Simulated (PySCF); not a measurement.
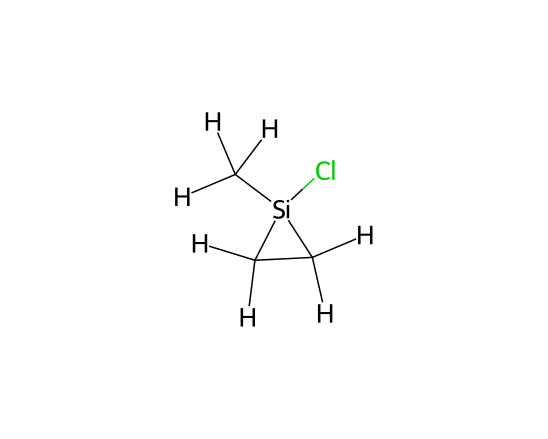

Question: Write the SMILES.

Answer: C[Si]1(Cl)CC1

Question: Give the formula, hydrogens included.

Answer: C3H7ClSi.

The parts below concern this one geometry. Atoms keep their numbers from picture to picture. The computed structure is the end point of a PBE0-D3(BJ)/def2-SVP optimisation. No frequency run is at hand to confirm it as a minimum.

Geometry

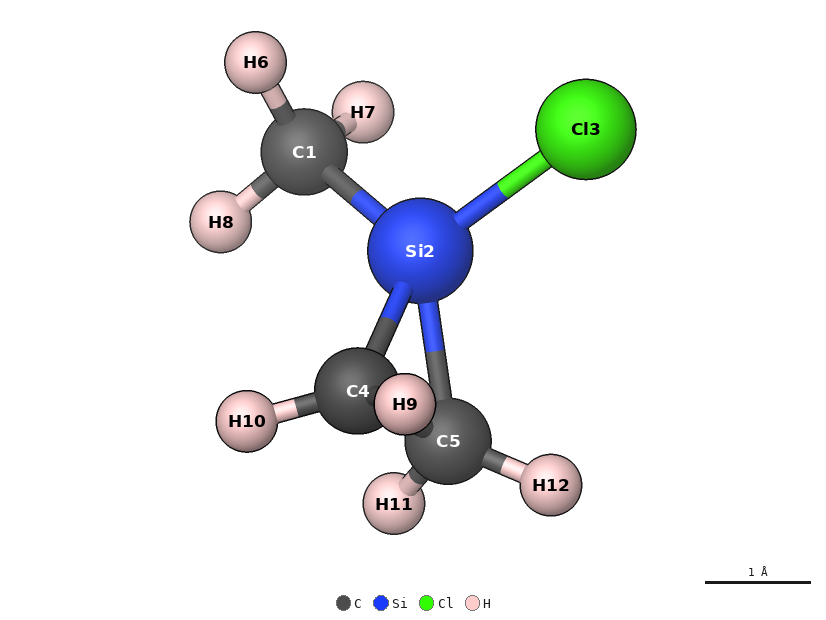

Atoms carry their numbers in the input. No frequency run is at hand to confirm it as a minimum.

List the bonds and their lengths.

```tsv
bond	length (Å)	order
C1–Si2	1.858	single
C1–H6	1.100	single
C1–H7	1.100	single
C1–H8	1.101	single
Si2–Cl3	2.070	single
Si2–C4	1.841	single
Si2–C5	1.841	single
C4–C5	1.563	single
C4–H9	1.096	single
C4–H10	1.097	single
C5–H11	1.097	single
C5–H12	1.096	single
```

NMR shielding

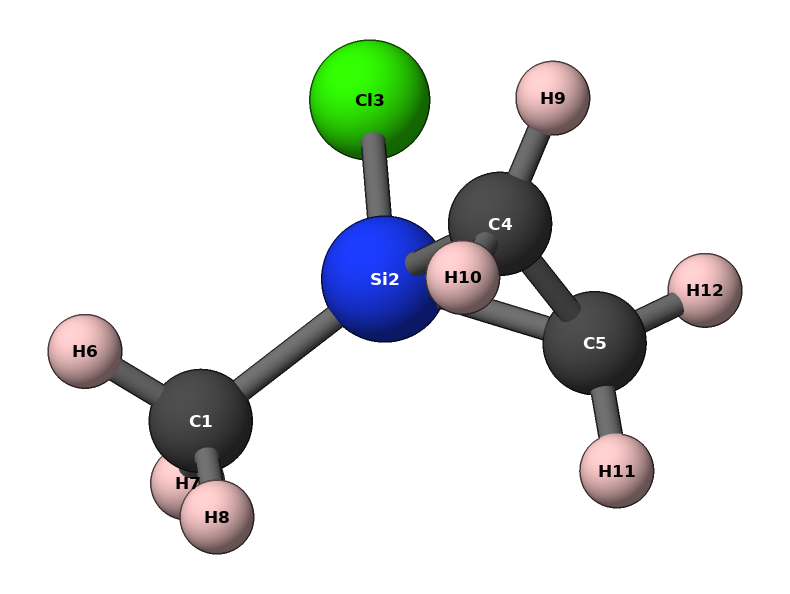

No frequency run is at hand to confirm it as a minimum. Method: GIAO PBE0/pcSseg-0 NMR shielding, non-relativistic, gas phase (PySCF 2.14.0). Principal shieldings σ11 ≤ σ22 ≤ σ33, span Ω = σ33 − σ11, skew κ = 3(σiso − σ22)/Ω.

Give the shielding tensors of the Cl atoms.

```json
{"atom": "Cl3", "σ11": "934.6", "σ22": "991.4", "σ33": "1270.4", "σiso": "1065.5", "Ω": "335.7", "κ": "0.66"}
```

Shieldings and span in ppm.

Electronic properties

No frequency run is at hand to confirm it as a minimum. Properties computed with PBE0/6-31G*, gas phase (PySCF 2.14.0).

Question: What is the dipole moment?

Answer: 2.23 D.

Question: Give the HOMO–LUMO gap at this level.

Answer: 7.61 eV.

Question: Give the HOMO energy (Kohn–Sham orbital) at this level.

Answer: −6.69 eV.

Excitation

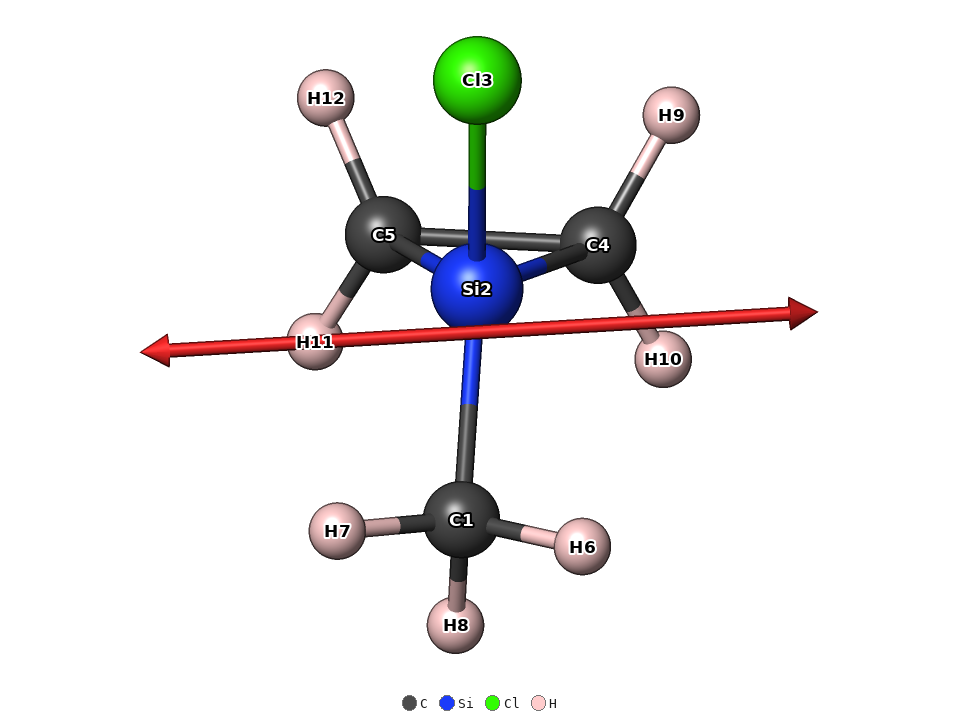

The double arrow shows the direction of the transition dipole to excited singlet state 9 (its length means nothing). No frequency run is at hand to confirm it as a minimum. Level of theory: TDDFT HF/def2-SVPD, vertical, gas phase, core orbitals frozen in the response (PySCF 2.14.0).

Question: How is the transition polarised?

Answer: Nearly parallel to the C4–C5 bond.

Question: Give its energy, strength and character.

Answer: 9.28 eV (134 nm), oscillator strength 0.046, of mixed character, with the largest part HOMO−1 → LUMO+2 (weight 0.25); transition dipole 1.14 D.

Wall times with 12 atoms in the input: PBE0/pcSseg-0 NMR shielding, 5 s; PBE0/6-31G* NMR shielding, 7.5 s; TDDFT HF/def2-SVPD, 10 s; PBE0-D3(BJ)/def2-SVP geometry optimisation, 50 s. They ran on one thread of Arm Neoverse V1. Each time covers all that its run computed. The hosts were shared with other jobs, which can slow a run.
